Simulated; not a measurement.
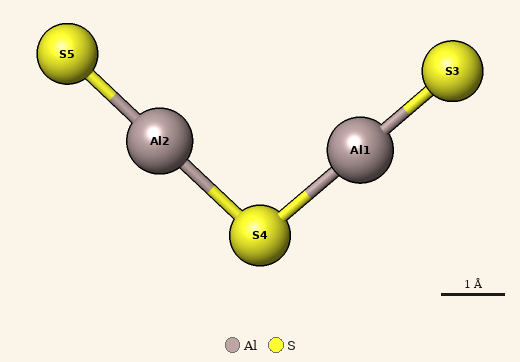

**Figure 1.** The input geometry of run 1 (ball-and-stick view, seen at a tilt; atoms are numbered from 1 in the order of the input). Sticks mark near contacts.

# Al$_{2}$S$_{3}$: one change and its effect

System: Al$_{2}$S$_{3}$, multiplicity 5.
Method of run 1: UKS PBE-D4/def2-SVP.

The geometry: PBE-D4/def2-SVP start. Text and figures count atoms from 1; the logs count them from 0 in places.

Input file, run 1:
```yaml
crystal:
  periodic: [false, false, false]
  atoms:
    - {symbol: Al, position_ang: [-1.427279, 0.773597, -0.178159]}
    - {symbol: Al, position_ang: [1.302595, -0.945139, -0.277898]}
    - {symbol: S, position_ang: [-2.343509, 2.031536, 1.110117]}
    - {symbol: S, position_ang: [-0.429860, -0.591477, -1.572594]}
    - {symbol: S, position_ang: [2.898054, -1.268527, 0.918544]}
basis:
  gaussian: {orbitals: def2-SVP}
magnetization: {spin_polarized: true, initial_magnetization: 4}
hamiltonian: {xc: pbe, dispersion: d4}
scf: {lower_state_search: "off"}
output: {orbitals: {seedname: orbitals}}
relax: {f_tol: 0.02, max_steps: 100}
```

Launched with:
```bash
dft run in.yaml --threads 4 --pin off --events-out ev --progress --plain --max-ram 4787MiB
```

Hardware: 4 threads of Arm Neoverse V1, 23 GiB of memory available, shared host.

Output, shortened to warnings, some set-up lines, iterations and results (run 1):
```
[...]
mean field evaluation 1: about -45660.7730 eV, gradient 1.5e1 eV
mean field evaluation 2: about -45651.8204 eV, gradient 3.4e1 eV
mean field evaluation 4: about -45646.2954 eV, gradient 3.2e1 eV
mean field evaluation 8: about -45662.1976 eV, gradient 8.4e-1 eV
mean field evaluation 16: about -45662.2325 eV, gradient 6.2e-4 eV
[... 29 lines ...]
relax step  23: F+E_penalty+E_count = -45665.57338105 eV  Δ(F+E_penalty+E_count) = -5.609e-3 eV  max|allowed force component| = 7.508e-2 eV/Å  Δτ_max = 0.0956 Å  (29 SCF …
relax step  24: F+E_penalty+E_count = -45665.57514923 eV  Δ(F+E_penalty+E_count) = -1.768e-3 eV  max|allowed force component| = 3.044e-2 eV/Å  Δτ_max = 0.0363 Å  (29 SCF …
relax step  25: F+E_penalty+E_count = -45665.57512479 eV  Δ(F+E_penalty+E_count) = +2.445e-5 eV  max|allowed force component| = 2.254e-2 eV/Å  Δτ_max = 0.0154 Å  (27 SCF …
mean field evaluation 256: about -45665.3231 eV, gradient 2.9e-6 eV
relax step  26: F+E_penalty+E_count = -45665.57534099 eV  Δ(F+E_penalty+E_count) = -1.918e-4 eV  max|allowed force component| = 2.007e-3 eV/Å  Δτ_max = 0.0075 Å  (26 SCF …
Total energy: -45665.57537641 eV, -1678.1789418445 hartree
Atom 0 at    -1.252002     1.224666    -1.034219 Å, force    -0.001195     0.001064    -0.001032 eV/Å
Atom 1 at     0.767302     0.074330     0.074727 Å, force     0.001592    -0.000528     0.001756 eV/Å
Atom 2 at    -1.180764     0.682868     1.212796 Å, force     0.000745    -0.000268     0.000238 eV/Å
Atom 3 at    -0.767649    -1.020224    -1.305722 Å, force     0.000864    -0.000714     0.000311 eV/Å
Atom 4 at     2.433114    -0.961651     1.052427 Å, force    -0.002007     0.000446    -0.001274 eV/Å
Dipole moment:    -0.168149     0.359231    -0.271250 e Å
Checks for a lower state left out: stability, starts, cluster_reference, orbital_swaps, neighbouring_geometries, increment
```

Run 2 used a changed input.

The two runs side by side:

| quantity | run 1 | run 2 |
| --- | --- | --- |
| outcome | converged | converged |
| total energy (hartree) | −1678.178942 | −1678.228067 |
| HOMO (eV) | −4.47 | −5.92 |
| LUMO (eV) | −5.85 | −6.30 |
| dipole moment (D) | 2.31 | 0.37 |
| ⟨S²⟩ | 6.006 | 2.004 |
| largest force (eV/Å) | 0.002 | 0.022 |
| basis functions | 90 | 90 |
| wall time (shared host) | 34 s | 9.5 s |

What was changed in the input?

The change (lines with − go, lines with + come):
```diff
-magnetization: {spin_polarized: true, initial_magnetization: 4}
+magnetization: {spin_polarized: true, initial_magnetization: 2}
```

With the same method and basis, run 2 lies 30.8 kcal/mol lower. The HOMO goes from −4.47 to −5.92 eV. The LUMO goes from −5.85 to −6.30 eV. Where the LUMO lies below the HOMO, the two belong to different spins, or the levels aren't filled from the bottom. The dipole moment goes from 2.31 to 0.37 D. On the same kind of shared host run 2 took about 0.28 times as long.

Output, shortened to warnings, some set-up lines, iterations and results (run 2):
```
[...]
mean field evaluation 1: about -45662.4962 eV, gradient 2.1e1 eV
mean field evaluation 2: about -45642.0723 eV, gradient 5.6e1 eV
mean field evaluation 4: about -45663.1220 eV, gradient 1.4e1 eV
mean field evaluation 8: about -45663.3194 eV, gradient 1.2e1 eV
mean field evaluation 16: about -45665.4970 eV, gradient 8.6e-5 eV
[... 5 lines ...]
relax step   5: F+E_penalty+E_count = -45666.88710195 eV  Δ(F+E_penalty+E_count) = -2.606e-1 eV  max|allowed force component| = 2.876e-1 eV/Å  Δτ_max = 0.1977 Å  (29 SCF …
mean field evaluation 64: about -45666.7103 eV, gradient 2.5e-3 eV
relax step   6: F+E_penalty+E_count = -45666.90758556 eV  Δ(F+E_penalty+E_count) = -2.048e-2 eV  max|allowed force component| = 1.223e-1 eV/Å  Δτ_max = 0.1001 Å  (24 SCF …
relax step   7: F+E_penalty+E_count = -45666.91200458 eV  Δ(F+E_penalty+E_count) = -4.419e-3 eV  max|allowed force component| = 3.654e-2 eV/Å  Δτ_max = 0.0694 Å  (22 SCF …
relax step   8: F+E_penalty+E_count = -45666.91211013 eV  Δ(F+E_penalty+E_count) = -1.056e-4 eV  max|allowed force component| = 1.859e-2 eV/Å  Δτ_max = 0.0028 Å  (27 SCF …
Total energy: -45666.91214563 eV, -1678.2280672070 hartree
Atom 0 at    -1.067004     0.713042     0.115001 Å, force     0.012268    -0.014077    -0.012134 eV/Å
Atom 1 at     1.108144    -0.656436     0.035515 Å, force    -0.018592     0.005369    -0.011014 eV/Å
Atom 2 at    -2.573150     2.009360     0.811304 Å, force    -0.007510     0.006481     0.003496 eV/Å
Atom 3 at    -0.429382    -0.590815    -1.570837 Å, force     0.004581     0.006306     0.016765 eV/Å
Atom 4 at     2.961393    -1.475161     0.609027 Å, force     0.009254    -0.004080     0.002887 eV/Å
Dipole moment:    -0.018839    -0.025922    -0.068921 e Å
Checks for a lower state left out: stability, starts, cluster_reference, orbital_swaps, neighbouring_geometries, increment
```
